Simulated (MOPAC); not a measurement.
# C2HCl2F (SMILES FC=C(Cl)Cl): RM1

What is the vertical ionisation energy of C2HCl2F at RM1? 

The calculation is run with MOPAC 23.2.5.

1 further run of the same task is left out (set aside as unsound or not needed).

### 1 The structure to begin with

The species is C2HCl2F (6 atoms), meant as a singlet with charge 0. SMILES: `FC=C(Cl)Cl`. The shape was relaxed beforehand at RM1.

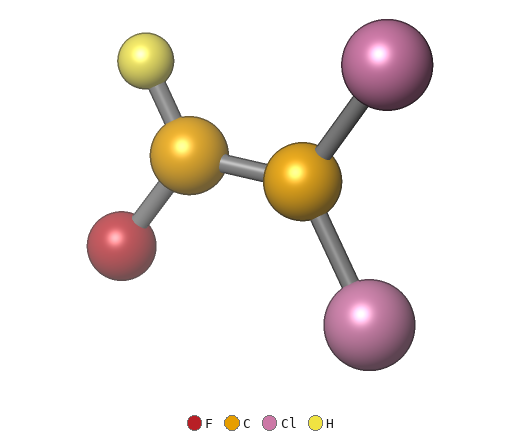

Viewed from a chosen angle; fluorine red, carbon amber, chlorine pink, hydrogen yellow.

### 2 Vibrational wavenumbers at RM1

Contents of mol.mop:

```
rm1 thermo(298,398,100) force threads=1 aux(precision=6)
C2HCl2F frequencies

F      0.371289 1    -1.441443 1     1.022925 1
C      0.342167 1    -0.174956 1     0.649690 1
C     -0.250061 1     0.188322 1    -0.499823 1
Cl    -0.991226 1    -0.864906 1    -1.556469 1
Cl    -0.275270 1     1.807651 1    -0.955549 1
H      0.829220 1     0.523136 1     1.342038 1
```

Started as:

```
$ mopac mol.mop
```

mol.out:

```text
MOPAC v23.2.5
RM1 CALCULATION RESULTS
[...]
           Empirical Formula: C2 H F Cl2  =     6 atoms
      MOLECULAR POINT GROUP   :   Cs
[...]
 DIPOLE           X         Y         Z       TOTAL
 POINT-CHG.     0.582    -1.483    -0.000     1.593
 HYBRID        -0.021     0.230    -0.000     0.231
 SUM            0.561    -1.253    -0.000     1.373
          GRADIENT NORM =   0.02035
[...]
          ZERO POINT ENERGY      16.176 KCAL/MOL
[...]
 FREQUENCY           193.62         F 1 -- C 2         +19.6% (102.4%)      0.1%
[...]
 FREQUENCY           233.40         F 1 -- C 2         +36.5% (162.7%)      0.0%
[...]
 FREQUENCY          1160.19         C 2 -- H 6         +87.8% ( 94.3%)      0.0%
[...]
 FREQUENCY          1508.65         C 2 -- C 3         +30.2% ( 82.1%)     68.6%
[...]
 FREQUENCY          1860.37         C 2 -- C 3         +29.8% ( 87.5%)     87.3%
[...]
 FREQUENCY          2995.44         C 2 -- H 6         +95.7% (100.0%)    100.0%
[...]
   TEMP. (K)   PARTITION FUNCTION   H.O.F.    ENTHALPY  HEAT CAPACITY ENTROPY
                                   KCAL/MOL   CAL/MOLE    CAL/K/MOL  CAL/K/MOL
 298.00  VIB.     0.4985D+01                  1537.3221    10.7830     8.3511
         ROT.     0.2155D+06                   888.2803     2.9808    27.3848
         INT.     0.1074D+07                  2425.6024    13.7638    35.7359
         TRA.     0.1191D+28                  1480.4672     4.9680    40.1307
         TOT.                      -41.482    3906.0695    18.7318    75.8666
 298.00  VIB.     0.4985D+01                  1537.3221    10.7830     8.3511
         ROT.     0.2155D+06                   888.2803     2.9808    27.3848
[...]
           FORCE CONSTANT IN CARTESIAN COORDINATES (Millidynes/A)
    ATOM   CHEMICAL       X               Y               Z
   NUMBER   SYMBOL  FORCE CONSTANT  FORCE CONSTANT  FORCE CONSTANT
      1       F       12.972000        0.967437        0.287148
      2       C       15.953699       12.469066        1.920409
      3       C        5.677981        9.306299        1.316961
      4      Cl        0.827388        2.523089        0.162912
      5      Cl        2.719908        0.453805        0.157094
      6       H        1.429186        4.260476        0.316772
[...]
 * JOB ENDED NORMALLY *
[...]
```

Wall time 0.06 s (1 thread of Intel Xeon 6975P-C (Granite Rapids), shared host).

### 3 The doublet cation: a single-point energy at RM1

Contents of run.mop:

```
RM1 CHARGE=1 1SCF UHF DOUBLET DISP THREADS=1 AUX(PRECISION=6)
C2HCl2F

F 0.371289 1 -1.441443 1 1.022925 1
C 0.342167 1 -0.174956 1 0.649690 1
C -0.250061 1 0.188322 1 -0.499823 1
Cl -0.991226 1 -0.864906 1 -1.556469 1
Cl -0.275270 1 1.807651 1 -0.955549 1
H 0.829220 1 0.523136 1 1.342038 1
```

Started as:

```
$ mopac run.mop
```

run.out:

```text
MOPAC v23.2.5
RM1 CALCULATION RESULTS
[...]
           Empirical Formula: C2 H F Cl2  =     6 atoms
      MOLECULAR POINT GROUP   :   Cs
[...]
     SCF FIELD WAS ACHIEVED
[...]
                              SUM =        182.88878 KCAL/MOL = FINAL HEAT OF FORMATION
          TOTAL ENERGY            =      -1509.71419 EV
          ELECTRONIC ENERGY       =      -3584.51898 EV
          CORE-CORE REPULSION     =       2074.80479 EV
          COSMO AREA              =        117.28 SQUARE ANGSTROMS
          COSMO VOLUME            =        104.26 CUBIC ANGSTROMS
          IONIZATION POTENTIAL    =         16.902373 EV
          ALPHA SOMO LUMO (EV)    =        -16.902 -7.396
          BETA  SOMO LUMO (EV)    =        -17.177 -9.431
          NO. OF ALPHA ELECTRONS  =         15
          NO. OF BETA  ELECTRONS  =         14
          MOLECULAR WEIGHT        =        114.9343         POINT GROUP:  Cs
[...]
                             CARTESIAN COORDINATES
   1    F        0.371289000    -1.441443000     1.022925000
   2    C        0.342167000    -0.174956000     0.649690000
   3    C       -0.250061000     0.188322000    -0.499823000
   4   Cl       -0.991226000    -0.864906000    -1.556469000
   5   Cl       -0.275270000     1.807651000    -0.955549000
   6    H        0.829220000     0.523136000     1.342038000
           Empirical Formula: C2 H F Cl2  =     6 atoms
      MOLECULAR POINT GROUP   :   Cs
[...]
              NET ATOMIC CHARGES AND DIPOLE CONTRIBUTIONS
  ATOM NO.   TYPE          CHARGE      No. of ELECS.   s-Pop       p-Pop
    1          F          -0.044467        7.0445     1.91198     5.13249
    2          C           0.376107        3.6239     1.21213     2.41176
    3          C          -0.054421        4.0544     1.20137     2.85305
    4         Cl           0.273869        6.7261     1.99227     4.73386
    5         Cl           0.234002        6.7660     1.99277     4.77323
    6          H           0.214909        0.7851     0.78509
 DIPOLE           X         Y         Z       TOTAL
 POINT-CHG.     1.347     1.095     2.128     2.746
 HYBRID        -0.119    -0.179    -0.167     0.272
 SUM            1.228     0.917     1.960     2.488
[...]
                    (S**2)  =    0.756065
[...]
 * JOB ENDED NORMALLY *
[...]
```

Wall time 0.02 s (1 thread of Intel Xeon 6975P-C (Granite Rapids), shared host).

### 4 Summary of results

Level: RM1.

| quantity | value |
| --- | --- |
| run 2, RM1: heat of formation | -41.5 kcal/mol |
| run 2, RM1: lowest harmonic wavenumber | 194 cm⁻¹ |
| run 2, RM1: highest harmonic wavenumber | 2995 cm⁻¹ |
| run 2, RM1: zero-point energy | 67.7 kJ/mol |
| doublet cation: total energy | -55.48097 Eh |
| doublet cation: HOMO energy (over α and β) | -16.90 eV |
| doublet cation: LUMO energy (over α and β) | -9.43 eV |
| doublet cation: heat of formation | 182.9 kcal/mol |
| doublet cation: ⟨S²⟩ | 0.756 |
| vertical ionisation energy (to the doublet cation) | 9.730 eV |

What this shows: The vertical ionisation energy comes to 9.73 eV (939 kJ/mol). All 12 modes (run 2, RM1) are real, so the shape is a minimum at this level.
